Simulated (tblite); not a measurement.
Geometry relaxation of C$_{2}$H$_{9}$NO$_{3}$Si$_{3}$ (part 1 of 4)

C$_{2}$H$_{9}$NO$_{3}$Si$_{3}$, computed with GFN2-xTB geometry optimisation, gas phase (tblite 0.8.0).

It belongs to a series of runs on one base structure; here: H on C replaced by CONH2.

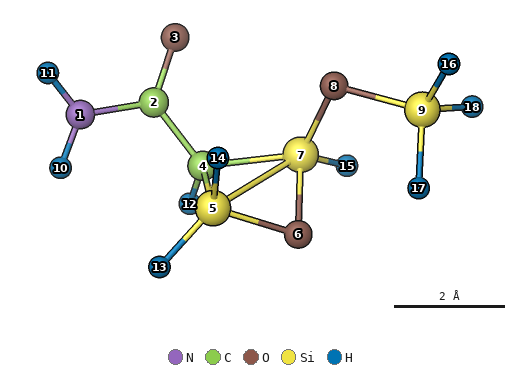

Fig. 1: The starting structure (ball-and-stick view, seen at a tilt; atoms are numbered from 1 in the order of the input).

## Input
```
{"job": {"kind": "relax", "xc": "GFN2-xTB", "basis": "xTB"}, "charge": 0, "multiplicity": 1}
N     -3.151700    -0.944100     0.140300
C     -1.972500    -0.443600     0.780700
O     -1.707300    -0.769800     2.005500
C     -1.093600     0.420500    -0.014100
Si    -0.457900    -0.446000    -1.519400
O      0.926000     0.559400    -1.380700
Si     0.695500     0.491800     0.331900
O      1.505300    -0.853800     0.966700
Si     3.189400    -0.631900     0.636500
H     -3.510500    -0.375900    -0.663400
H     -3.643300    -1.808500     0.461500
H     -1.517400     1.426500    -0.182300
H     -1.340200    -0.160100    -2.653900
H     -0.092700    -1.867400    -1.361800
H      1.210000     1.731200     0.941900
H      3.927100    -1.890300     0.816500
H      3.253500    -0.137500    -0.765000
H      3.771500     0.441300     1.447500
```

The first line tells a small driver script what to run in tblite; the rest is the geometry in Å.

Run as:
```bash
OMP_NUM_THREADS=1 python <driver script> task.json out
```

## Output
```
step      E/eV     max force
  0    -797.22105    5.039
  1    -797.81553    4.789
  2    -798.06963    1.142
  3    -798.17559    0.869
  4    -798.27800    0.638
  5    -798.34905    0.696
  6    -798.41516    0.587
  7    -798.47405    0.653
  8    -798.53468    0.579
  9    -798.58503    0.613
 10    -798.63127    0.474
 11    -798.67811    0.551
 12    -798.73153    0.544
 13    -798.78225    0.553
 14    -798.82204    0.506
 15    -798.85316    0.437
 16    -798.88098    0.358
 17    -798.89844    0.266
 18    -798.90741    0.217
 19    -798.91538    0.209
 20    -798.92524    0.247
 21    -798.93532    0.227
 22    -798.94385    0.225
 23    -798.95110    0.232
 24    -798.95854    0.200
 25    -798.96725    0.235
 26    -798.97684    0.230
 27    -798.98564    0.215
 28    -798.99303    0.237
 29    -798.99946    0.203
 30    -799.00517    0.161
 31    -799.01095    0.191
 32    -799.01863    0.232
 33    -799.02691    0.280
 34    -799.03284    0.186
 35    -799.03578    0.117
 36    -799.03794    0.123
 37    -799.04105    0.183
 38    -799.04710    0.260
 39    -799.05477    0.249
 40    -799.06082    0.156
 41    -799.06452    0.124
 42    -799.06808    0.138
 43    -799.07261    0.178
 44    -799.07998    0.234
 45    -799.08961    0.252
 46    -799.09947    0.204
 47    -799.10583    0.188
 48    -799.11146    0.207
 49    -799.11879    0.234
 50    -799.13267    0.300
 51    -799.15368    0.346
 52    -799.16442    0.413
 53    -799.15634    0.792
 54    -799.17468    0.341
 55    -799.17943    0.153
 56    -799.18633    0.160
 57    -799.20455    0.919
 58    -799.21871    0.470
 59    -799.23161    0.379
 60    -799.24240    0.396
 61    -799.25023    0.216
 62    -799.25688    0.237
 63    -799.26374    0.297
 64    -799.26663    0.291
 65    -799.27208    0.205
 66    -799.27575    0.145
 67    -799.27934    0.134
 68    -799.28186    0.109
 69    -799.28306    0.079
 70    -799.28413    0.082
 71    -799.28525    0.075
 72    -799.28654    0.072
 73    -799.28764    0.090
 74    -799.28866    0.098
 75    -799.28952    0.067
 76    -799.29023    0.069
 77    -799.29084    0.067
 78    -799.29141    0.082
 79    -799.29193    0.076
 80    -799.29238    0.050
 81    -799.29277    0.041
 82    -799.29315    0.048
 83    -799.29358    0.089
 84    -799.29415    0.104
 85    -799.29487    0.114
 86    -799.29569    0.076
 87    -799.29644    0.092
 88    -799.29715    0.070
 89    -799.29794    0.085
 90    -799.29915    0.080
 91    -799.30056    0.120
 92    -799.30216    0.098
 93    -799.30352    0.191
 94    -799.30558    0.132
 95    -799.30820    0.135
 96    -799.31297    0.171
 97    -799.31531    0.136
 98    -799.31407    0.680
 99    -799.31912    0.146
100    -799.32058    0.191
101    -799.32344    0.178
102    -799.32572    0.205
103    -799.32727    0.102
104    -799.32908    0.113
105    -799.33188    0.113
106    -799.33492    0.214
107    -799.33770    0.136
108    -799.33950    0.214
109    -799.34035    0.310
110    -799.34307    0.144
111    -799.34473    0.106
112    -799.34851    0.073
113    -799.35038    0.153
114    -799.35214    0.096
115    -799.35484    0.089
116    -799.35779    0.134
117    -799.35783    0.262
118    -799.36099    0.406
119    -799.36117    0.389
120    -799.36364    0.083
121    -799.36456    0.147
122    -799.36623    0.237
123    -799.36785    0.229
124    -799.37002    0.171
125    -799.37214    0.096
126    -799.37417    0.101
127    -799.37583    0.101
128    -799.37735    0.106
129    -799.37904    0.104
130    -799.38075    0.112
131    -799.38189    0.106
132    -799.38342    0.074
133    -799.38445    0.076
134    -799.38544    0.055
135    -799.38600    0.064
136    -799.38680    0.059
137    -799.38760    0.067
138    -799.38857    0.102
139    -799.38945    0.093
140    -799.39010    0.092
141    -799.39056    0.047
142    -799.39086    0.048
143    -799.39107    0.036
144    -799.39125    0.036
145    -799.39143    0.032
146    -799.39164    0.036
147    -799.39192    0.044
148    -799.39232    0.045
149    -799.39262    0.042
150    -799.39282    0.029
151    -799.39302    0.029
152    -799.39327    0.047
153    -799.39357    0.050
154    -799.39396    0.062
155    -799.39447    0.077
156    -799.39517    0.077
157    -799.39601    0.078
158    -799.39686    0.094
159    -799.39751    0.076
160    -799.39801    0.072
161    -799.39855    0.091
162    -799.39926    0.083
163    -799.40019    0.086
164    -799.40094    0.104
165    -799.40202    0.106
166    -799.40311    0.131
167    -799.40426    0.141
168    -799.40607    0.127
169    -799.40751    0.102
170    -799.40908    0.099
171    -799.40950    0.074
172    -799.40997    0.056
173    -799.41025    0.061
174    -799.41060    0.061
175    -799.41099    0.062
176    -799.41144    0.042
177    -799.41185    0.049
178    -799.41223    0.055
179    -799.41260    0.045
180    -799.41290    0.036
181    -799.41311    0.024
182    -799.41332    0.028
183    -799.41358    0.034
184    -799.41389    0.051
185    -799.41416    0.033
186    -799.41430    0.069
187    -799.41444    0.031
188    -799.41454    0.045
189    -799.41472    0.032
190    -799.41500    0.035
191    -799.41530    0.039
192    -799.41552    0.037
193    -799.41564    0.027
194    -799.41573    0.024
195    -799.41582    0.020
196    -799.41591    0.015
197    -799.41597    0.017
198    -799.41603    0.019
199    -799.41611    0.024
200    -799.41620    0.023
201    -799.41632    0.032
202    -799.41649    0.039
203    -799.41674    0.041
204    -799.41705    0.034
205    -799.41732    0.025
206    -799.41748    0.025
207    -799.41758    0.027
208    -799.41768    0.033
209    -799.41785    0.032
210    -799.41807    0.037
211    -799.41834    0.043
212    -799.41857    0.033
213    -799.41870    0.027
214    -799.41871    0.083
215    -799.41886    0.026
216    -799.41893    0.017
217    -799.41901    0.014
218    -799.41904    0.010
219    -799.41908    0.011
220    -799.41911    0.013
221    -799.41915    0.015
222    -799.41920    0.018
223    -799.41923    0.013
224    -799.41926    0.008
```

## Trajectory as extended XYZ (Å, eV, eV/Å), 45 of the 225 frames kept, from step=0 to step=224
```
18
Properties=species:S:1:pos:R:3:forces:R:3 step=0 energy=-797.22105
N    -3.1517   -0.9441    0.1403    1.2140   0.7760   0.1940
C    -1.9725   -0.4436    0.7807   -1.3280  -1.9070   4.2800
O    -1.7073   -0.7698    2.0055   -1.0140   0.8890  -4.8550
C    -1.0936    0.4205   -0.0141   -2.4490  -0.0100   0.8370
Si   -0.4579   -0.4460   -1.5194    0.6620  -0.0190  -2.3790
O     0.9260    0.5594   -1.3807   -1.1290  -1.3600   0.9230
Si    0.6955    0.4918    0.3319    2.9600   0.2380   1.6020
O     1.5053   -0.8538    0.9667    0.9620   2.1210  -1.2800
Si    3.1894   -0.6319    0.6365   -0.7610  -0.1970  -0.3350
H    -3.5105   -0.3759   -0.6634    0.5050  -1.2050   1.1640
H    -3.6433   -1.8085    0.4615    0.6720   1.5730  -0.2700
H    -1.5174    1.4265   -0.1823    0.1800  -0.5630  -0.0110
H    -1.3402   -0.1601   -2.6539    0.3490  -0.0410  -0.1190
H    -0.0927   -1.8674   -1.3618   -0.1530   0.3740  -0.1350
H     1.2100    1.7312    0.9419   -0.1120  -0.2860  -0.2580
H     3.9271   -1.8903    0.8165   -0.4920   0.0950   0.0640
H     3.2535   -0.1375   -0.7650    0.1630  -0.3490   0.4150
H     3.7715    0.4413    1.4475   -0.2300  -0.1280   0.1630
18
Properties=species:S:1:pos:R:3:forces:R:3 step=5 energy=-798.34905
N    -3.1077   -0.9264    0.1612   -0.0780   0.1870  -0.1180
C    -2.0304   -0.4504    0.8392    0.1920  -0.3970  -0.0260
O    -1.7507   -0.8255    1.9525    0.0010  -0.1920   0.4620
C    -1.1351    0.3701    0.0095   -0.2670   0.1570   0.1260
Si   -0.4572   -0.4306   -1.5923   -0.2510  -0.0580  -0.0270
O     0.8881    0.4608   -1.3018    0.2000   0.1060  -0.2220
Si    0.7011    0.5343    0.3832    0.3860   0.1620   0.2680
O     1.6014   -0.7148    0.8967   -0.3300   0.2110   0.2270
Si    3.2051   -0.6296    0.6099    0.2810   0.1710  -0.0880
H    -3.4724   -0.4397   -0.6259    0.0080   0.1350  -0.4270
H    -3.6225   -1.7138    0.4785   -0.3660  -0.2910   0.5160
H    -1.5171    1.3760   -0.1803   -0.0840  -0.1820  -0.0260
H    -1.3152   -0.1489   -2.7224    0.1870   0.1490  -0.3200
H    -0.1123   -1.8310   -1.3921   -0.1230  -0.0800  -0.2020
H     1.2294    1.7619    0.9341   -0.0220   0.1950  -0.0840
H     3.8593   -1.8938    0.8284   -0.1870  -0.3860   0.1310
H     3.2874   -0.1722   -0.7528    0.3450  -0.0100  -0.4450
H     3.7401    0.4153    1.4627    0.1080   0.1240   0.2530
18
Properties=species:S:1:pos:R:3:forces:R:3 step=10 energy=-798.63127
N    -3.1453   -0.9272    0.1856    0.0750  -0.0360   0.1870
C    -2.0298   -0.5436    0.8714    0.0660   0.3170   0.1050
O    -1.7962   -0.9261    2.0000   -0.0380  -0.0490  -0.3520
C    -1.1385    0.3284    0.0618    0.0970  -0.1160  -0.2410
Si   -0.4965   -0.4072   -1.6127    0.0690  -0.0790   0.0730
O     0.8817    0.4296   -1.2991    0.0130   0.3150  -0.0090
Si    0.7193    0.6109    0.3965   -0.1010  -0.0970  -0.2640
O     1.6620   -0.5819    0.9362    0.0910   0.0920  -0.0350
Si    3.2735   -0.5987    0.5742   -0.0190  -0.0390   0.1480
H    -3.4171   -0.4815   -0.6783    0.0760  -0.3030   0.2560
H    -3.6971   -1.6544    0.6078   -0.2790   0.1320  -0.1080
H    -1.5760    1.3051   -0.1752   -0.1100  -0.2310   0.2550
H    -1.2202   -0.0875   -2.8534    0.2670   0.1290   0.2650
H    -0.1783   -1.8299   -1.4883   -0.1580   0.0280  -0.1370
H     1.2374    1.8753    0.9028   -0.1770  -0.0010  -0.2190
H     3.7212   -1.9732    0.8713   -0.2140   0.2970  -0.0570
H     3.4310   -0.2140   -0.8476    0.1510  -0.1350   0.4290
H     3.7601    0.4175    1.5354    0.1900  -0.2220  -0.2950
18
Properties=species:S:1:pos:R:3:forces:R:3 step=15 energy=-798.85316
N    -3.1835   -0.9366    0.2586   -0.1090   0.0730  -0.0790
C    -2.0276   -0.6019    0.9007   -0.0460  -0.4220  -0.1020
O    -1.8028   -1.0271    2.0084    0.2890   0.1310   0.2690
C    -1.1327    0.2510    0.0628   -0.0680  -0.1090   0.2020
Si   -0.4861   -0.3965   -1.6226    0.1670   0.1090  -0.1530
O     0.8700    0.5048   -1.3301   -0.0610  -0.1540  -0.0120
Si    0.7257    0.6689    0.3385   -0.2820   0.0440   0.0100
O     1.7217   -0.4255    0.9601   -0.0640  -0.0180  -0.1750
Si    3.3130   -0.5864    0.5921   -0.2100  -0.1460   0.1430
H    -3.3523   -0.6179   -0.6768   -0.1180  -0.0310  -0.0380
H    -3.8582   -1.5398    0.7067    0.1650   0.1250  -0.0370
H    -1.6694    1.1853   -0.0914    0.0600   0.1700  -0.0700
H    -1.0362    0.0343   -2.8919   -0.1030   0.1870  -0.0520
H    -0.2913   -1.8398   -1.6271    0.0950  -0.0490   0.0470
H     1.1639    1.9781    0.7799   -0.1450   0.1140  -0.1110
H     3.5240   -1.9840    0.9024    0.0710  -0.2230   0.0740
H     3.6294   -0.2939   -0.8012    0.0010   0.0500  -0.0010
H     3.8835    0.3684    1.5193    0.3610   0.1460   0.0850
18
Properties=species:S:1:pos:R:3:forces:R:3 step=20 energy=-798.92524
N    -3.1977   -0.9319    0.2804    0.0380  -0.0460   0.0550
C    -2.0178   -0.6542    0.9013    0.0880   0.2150   0.0830
O    -1.7611   -1.0324    2.0216   -0.0210  -0.0880  -0.0730
C    -1.1439    0.2154    0.0595    0.0070   0.0940  -0.2000
Si   -0.4718   -0.3869   -1.6537   -0.1740  -0.0210  -0.0400
O     0.8631    0.5085   -1.3380    0.0840   0.0200  -0.0280
Si    0.6872    0.6882    0.3281    0.1350   0.0200   0.0710
O     1.7124   -0.3901    0.9357    0.0390   0.0580   0.0630
Si    3.3069   -0.6044    0.6344    0.1700  -0.0160  -0.0170
H    -3.3560   -0.6625   -0.6708   -0.0050   0.0460  -0.0800
H    -3.8865   -1.5032    0.7305   -0.0710  -0.1480   0.1540
H    -1.6786    1.1624   -0.0782    0.0120  -0.1160  -0.0670
H    -1.0165    0.1157   -2.9022   -0.1000   0.0670   0.0010
H    -0.2951   -1.8386   -1.6537    0.0800   0.0810  -0.0260
H     1.0952    2.0299    0.7126   -0.1340  -0.0240  -0.0640
H     3.4856   -2.0239    0.9303   -0.0170   0.0690   0.0690
H     3.6728   -0.3097   -0.7598   -0.0890  -0.0390   0.1440
H     3.9930    0.3592    1.5104   -0.0410  -0.1720  -0.0460
18
Properties=species:S:1:pos:R:3:forces:R:3 step=25 energy=-798.96725
N    -3.2041   -0.9442    0.3065    0.0110   0.0140  -0.0080
C    -2.0069   -0.6510    0.8985   -0.0160  -0.1420  -0.1040
O    -1.7241   -1.0504    2.0053    0.0320   0.0670  -0.0350
C    -1.1440    0.2058    0.0287   -0.0020  -0.0220   0.1160
Si   -0.4941   -0.3659   -1.6933    0.1310   0.0580   0.0530
O     0.8663    0.4969   -1.3531   -0.0180  -0.0130  -0.0370
Si    0.6928    0.6931    0.3114   -0.1160  -0.0570  -0.1660
O     1.7399   -0.3445    0.9518    0.0130   0.1390   0.0730
Si    3.3300   -0.6322    0.6705   -0.1420  -0.0150   0.0130
H    -3.3631   -0.6867   -0.6546   -0.0830  -0.0600   0.2020
H    -3.8883   -1.5102    0.7893    0.2000   0.0800  -0.0940
H    -1.6900    1.1386   -0.1134   -0.0260   0.1050  -0.0330
H    -1.0565    0.2024   -2.9117   -0.0400  -0.0440   0.0850
H    -0.2598   -1.8060   -1.6859   -0.0120   0.0280  -0.1360
H     0.9940    2.0743    0.6476    0.0030  -0.0550   0.0110
H     3.4584   -2.0453    0.9882   -0.0060  -0.0560   0.0730
H     3.6707   -0.3316   -0.7094    0.0270  -0.0440  -0.1980
H     4.0700    0.2983    1.5118    0.0440   0.0180   0.1830
18
Properties=species:S:1:pos:R:3:forces:R:3 step=31 energy=-799.01095
N    -3.1961   -0.9538    0.3479   -0.0800  -0.0240  -0.0400
C    -1.9741   -0.6741    0.8818   -0.0630  -0.0630   0.0090
O    -1.6656   -1.0781    1.9801    0.1850   0.0480   0.0020
C    -1.1473    0.1939   -0.0037    0.0150   0.0110   0.0800
Si   -0.4966   -0.3345   -1.7324    0.0630  -0.0470  -0.0670
O     0.8831    0.4862   -1.3868   -0.0210  -0.0090   0.0190
Si    0.6748    0.7104    0.2663    0.0800   0.0750   0.0330
O     1.7875   -0.1892    0.9914    0.0520  -0.0590  -0.0470
Si    3.3386   -0.6512    0.7056   -0.0030   0.0140   0.0440
H    -3.4110   -0.7347   -0.6052   -0.0380   0.0750  -0.0850
H    -3.8523   -1.5109    0.8662    0.0340  -0.0920   0.0670
H    -1.7153    1.1164   -0.1470   -0.0070   0.0360   0.0260
H    -1.1043    0.2883   -2.8938   -0.0710   0.0120  -0.0460
H    -0.2409   -1.7597   -1.8165   -0.0210  -0.1290  -0.0960
H     0.8808    2.1090    0.5665    0.0690   0.1510   0.0500
H     3.3849   -2.0680    1.0857   -0.0800   0.1390  -0.0600
H     3.6906   -0.4075   -0.6995   -0.0400  -0.0890   0.1430
H     4.1543    0.1990    1.5819   -0.0750  -0.0500  -0.0360
18
Properties=species:S:1:pos:R:3:forces:R:3 step=36 energy=-799.03794
N    -3.1937   -0.9679    0.3701    0.0780  -0.0210   0.0360
C    -1.9525   -0.6860    0.8634    0.0930   0.0580   0.0200
O    -1.5917   -1.0841    1.9489   -0.0200  -0.0910   0.0070
C    -1.1414    0.1936   -0.0246    0.0030   0.0380  -0.0660
Si   -0.4871   -0.3363   -1.7639   -0.0700   0.0160   0.0390
O     0.8910    0.4782   -1.3966    0.0070   0.0110  -0.0280
Si    0.6755    0.7507    0.2515   -0.0180   0.0320  -0.0190
O     1.8124   -0.1011    0.9987   -0.0760   0.0180  -0.0280
Si    3.3329   -0.6502    0.7362   -0.0300  -0.0390   0.0400
H    -3.4561   -0.7415   -0.5723    0.0330   0.0380   0.0500
H    -3.8106   -1.5449    0.9159    0.0110  -0.0620   0.0030
H    -1.7245    1.1112   -0.1522    0.0080  -0.0200  -0.0690
H    -1.1545    0.3228   -2.8810    0.0350  -0.0280   0.0080
H    -0.2423   -1.7643   -1.9378   -0.0210   0.0770   0.0040
H     0.8529    2.1646    0.5425    0.0420  -0.0330  -0.0170
H     3.3127   -2.0535    1.1279   -0.0870  -0.0870   0.0080
H     3.6911   -0.4860   -0.6716    0.0220   0.0190   0.0430
H     4.1771    0.1363    1.6332   -0.0090   0.0740  -0.0310
```

Time and hardware: the GFN2-xTB geometry optimisation behind this (18 atoms in its input) took 2 s (wall time) on one thread of Arm Neoverse V2, with a peak memory of 0.18 GiB. The host was shared with other jobs, which can slow a run.
